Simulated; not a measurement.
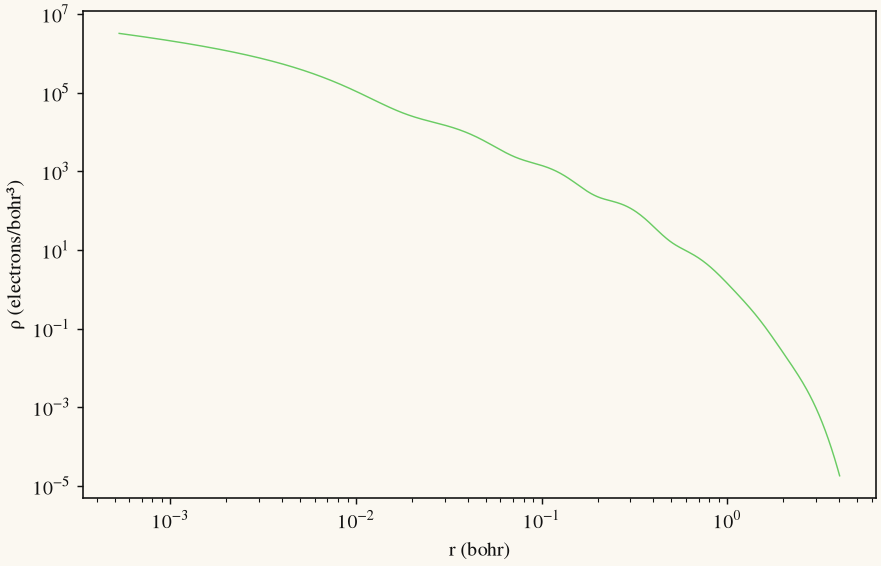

System: the Am¹²⁺ ion, configuration [Xe] 4f14 5d10 5f0.5 6s2 6p2 7s0.5 (5f: 0.5 up, 0 down, 6p: 2 up, 0 down, 7s: 0.5 up, 0 down). Method: scalar-relativistic Kohn-Sham, PBE, spin-polarised, spherical densities, finite nucleus; computed with the in-house radial solver.

The plot shows the electron density ρ(r) on a logarithmic scale.

**Describe it and give its main numbers.**

The density falls from 3.2×10⁶ electrons/bohr³ at the inner end (r = 0.00053 bohr) to 0.001 at r = 2.99 bohr, a common measure of the size of an atom or ion. The highest occupied orbital, 7s up (⟨r⟩ = 2.09 bohr, −125.0 eV), is also the most diffuse and sets the fall-off far out: over the last part drawn ln ρ falls by 4.0 per bohr, against 2√(−2ε) = 6.1 for the pure exponential. The steps in the slope mark the shells; the radial density has its minima at 0.016, 0.071 and 0.20 bohr.

The run behind this took 0.36 s (wall time) on one thread (processor not recorded).
